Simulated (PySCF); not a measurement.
CHNO (cyanic acid)

Input

```
{"job": {"kind": "sp", "xc": "PBE0", "basis": "ma-def2-TZVP", "d3": "d3bj", "grid": 2}, "charge": 0, "multiplicity": 1}
N      1.588753    -0.272393     0.001938
C      0.451407    -0.048060    -0.033994
O     -0.808782     0.214317    -0.004483
H     -1.208150     0.115587    -0.880743
```

Launched as:

```sh
OMP_NUM_THREADS=1 python redox_run.py task.json out
```

Geometry: PBE0-D3(BJ)/ma-def2-SVP.

The calculation used DFT single point, gas phase, functional PBE0 (PySCF 2.14.0, density-fitted response routines).

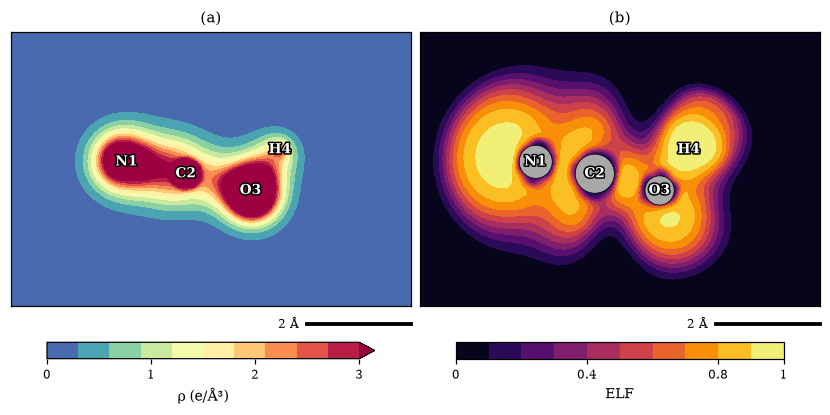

Figure 1. (a) electron density; (b) ELF on the molecular plane. Grey discs cover the atomic cores in the ELF map.

> Read the bonding off the picture.

The plane passes through N, C, O and H nuclei.
C–N (1.16 Å): ρ is about 3.5 e/Å³ halfway; the ELF peaks at about 0.85 between the atoms (a short, multiple covalent bond).
C–O (1.29 Å): ρ at the midpoint is about 2.7 e/Å³; the ELF peaks at about 0.90 between the atoms: a short, strongly polar bond.
O–H (0.97 Å): ρ is about 3.8 e/Å³ halfway; the ELF climbs to about 1 towards the hydrogen, as it does in any bond to H; an ordinary covalent bond to hydrogen.
The ELF also peaks beside O3 and N1, away from the bonds: lone-pair regions.

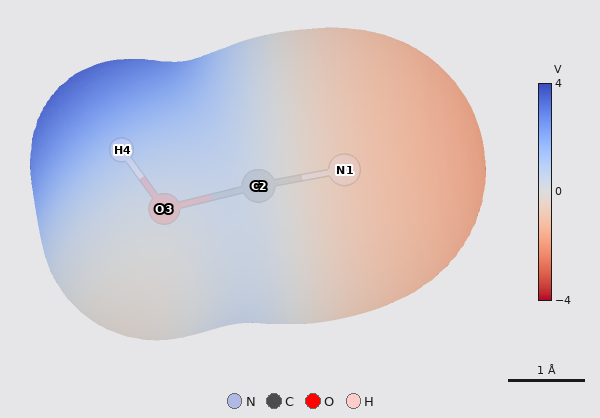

Figure 2. The electrostatic potential painted on the density surface at 0.001 e/bohr³, seen at a tilt; the colour scale runs from red (negative) to blue (positive).

> Where is the surface potential most negative and most positive?

The most negative region (about −1.6 V) lies over N1, the most positive (about +3.4 V) over H4. N1 is a likely acceptor of a hydrogen bond.

> What dipole moment does the calculation give?

Its dipole moment is 4.06 D.

Run time: the PySCF run behind this (4 atoms in its input) took 1.6 s on one thread of Arm Neoverse V2, with a peak memory of 0.38 GiB. The host was shared with other jobs.
